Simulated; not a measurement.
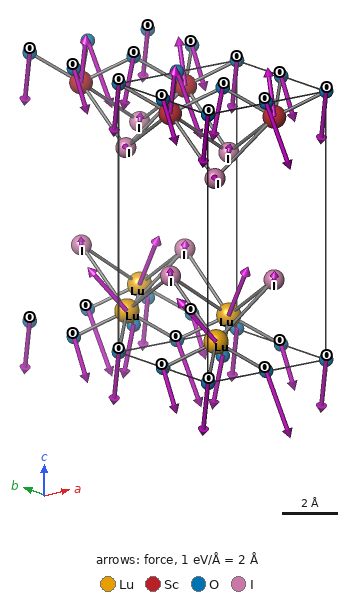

Starting geometry of a crystal of LuScI2O2 (a generated structure, set up in P1) with the computed forces as purple arrows. Style: ball-and-stick. Shown: the cell of the calculation, repeated 1 × 2 × 1 with one cell outlined, from a free direction.

Computed with DFT PBE, scalar-relativistic, plane waves, PAW. Settings: plane-wave cutoff 420 eV; k-point mesh 4 × 4 × 2; occupations gaussian; smearing width 0.02 eV; no spin polarisation; cell and atoms relaxed; force threshold 0.03 eV/Å; at most 45 steps.

Is this structure relaxed? If not, where do the atoms go?

It isn't relaxed: the largest force vector, on an O atom, is 1.31 eV/Å. The atoms end up moving mostly along the starting forces (cosine between the two patterns 0.86). The atom that moves furthest relative to the cell is an O atom (0.070 Å along [0 −1 −1]). By element the largest moves are O 0.070 Å, I 0.058 Å, Sc 0.045 Å, Lu 0.045 Å. Cell: a = b 5.389 → 5.387 Å (0.0 %), c 10.127 → 10.151 Å (+0.2 %), α 90.0° → 90.2°, β 90.0° → 90.2°. Volume +0.2 %. Near-neighbour distances that change, for instance: Lu–O 2.110 → 2.198 Å, O–Sc 2.218 → 2.134 Å, O–Sc 2.194 → 2.129 Å, Lu–Sc 3.337 → 3.383 Å. Bond angles that change, for instance: Sc–O–Sc 122.2° → 126.7°, Sc–O–Sc 122.9° → 126.7°, Lu–O–Lu 123.7° → 120.1°. After 4 accepted moves (5 points after the start) the energy has fallen by 17.6 meV per atom. The largest force component goes from 1.2 to 0.0025 eV/Å. The pressure goes from 0.32 to 0.01 GPa. At 1 point the geometry stayed and the basis and grid were re-selected for the new cell (energy shift of less than 0.05 meV per atom at most each time). The run took 82 s on 8 threads of Arm Neoverse V1 (shared host), peak memory 1.7 GiB.
